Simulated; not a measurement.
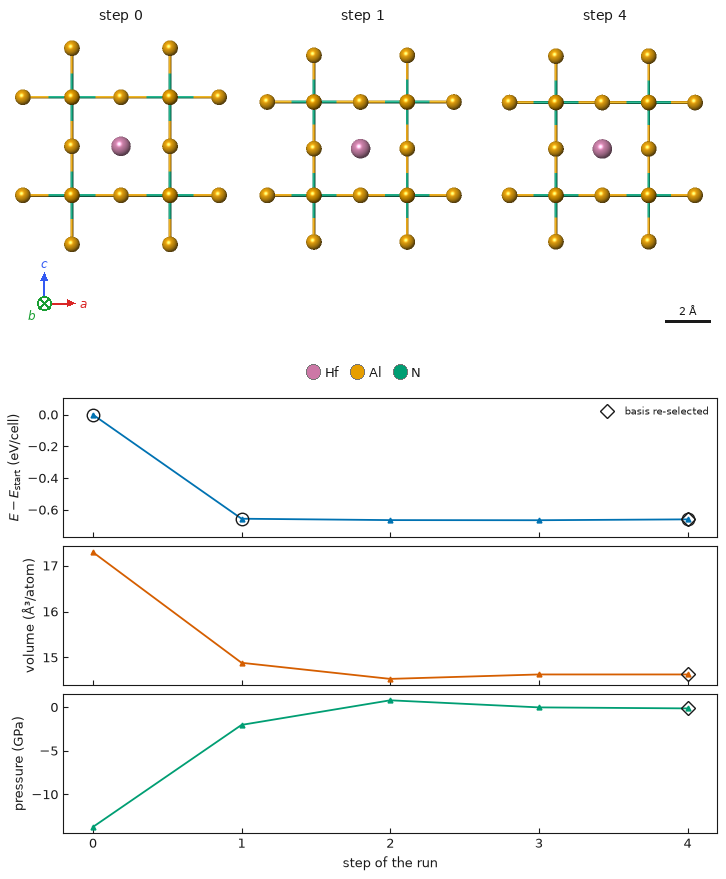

Frames of a relaxation of solid HfAl$_{3}$N (a generated structure, set up in Pm-3m) (coarse preliminary run), marked on the history of the run. The picture is a ball-and-stick view of the cell of the calculation, seen along the b axis.

Level of theory: DFT PBE, scalar-relativistic, plane waves, PAW.

Input file:
```yaml
crystal:
  lattice:
    - [4.42189491, 0.0, 0.0]
    - [0.0, 4.42189491, 0.0]
    - [0.0, 0.0, 4.42189491]
  atoms:
    - { symbol: Hf, position: [0.5, 0.5, 0.5] }
    - { symbol: Al, position: [0.5, 0.0, 0.0] }
    - { symbol: Al, position: [0.0, 0.5, 0.0] }
    - { symbol: Al, position: [0.0, 0.0, 0.5] }
    - { symbol: "N", position: [0.0, 0.0, 0.0] }
basis:
  ecutwfc: 420
kpoints:
  mp_grid: { grid: [4, 4, 4] }
hamiltonian:
  xc: pbe
scf:
  occupations: { method: gaussian, width: 0.1 }
  lower_state_search: "off"
output:
  forces: true
  stress: true
  eigenvalues: true
relax:
  adjacent_minimum: "off"
  f_tol: 0.04
  max_steps: 70
  cell: { stress_tol: 0.4 }
```

Command:
```bash
dft run input.yaml --threads 1 --pin off --max-ram 2560MiB --backend cpu --events-out ev --progress --plain --runs-dir out
```

Describe the path.

Answer. The atoms keep their places relative to the cell (all moves are under 0.005 Å). The volume changes by −15.4 %, with a = b = c 4.422 → 4.182 Å (−5.4 %). Among the contacts that change: Hf1–Al2 3.127 → 2.957 Å, Al2–N5 2.211 → 2.091 Å. The space group stays Pm-3m (No. 221). Over 3 accepted moves (4 points after the start) the energy falls by 0.660 eV per cell of the calculation. All forces vanish by symmetry, so only the cell relaxes. The pressure goes from −13.74 to −0.14 GPa. At 1 point the geometry stayed and the basis and grid were re-selected for the new cell (energy shift of 5.4 meV per cell of the calculation at most each time). Cost: 15 s on 1 thread of Intel(R) Xeon(R) Processor @ 2.70GHz, on a shared host, peak memory 0.37 GiB. Energy changes below include the shifts from bases selected anew. From step 0 to 1: volume −13.9 %, energy −0.656 eV per cell of the calculation. From step 1 to 4: volume −1.7 %, energy −4.0 meV per cell of the calculation.
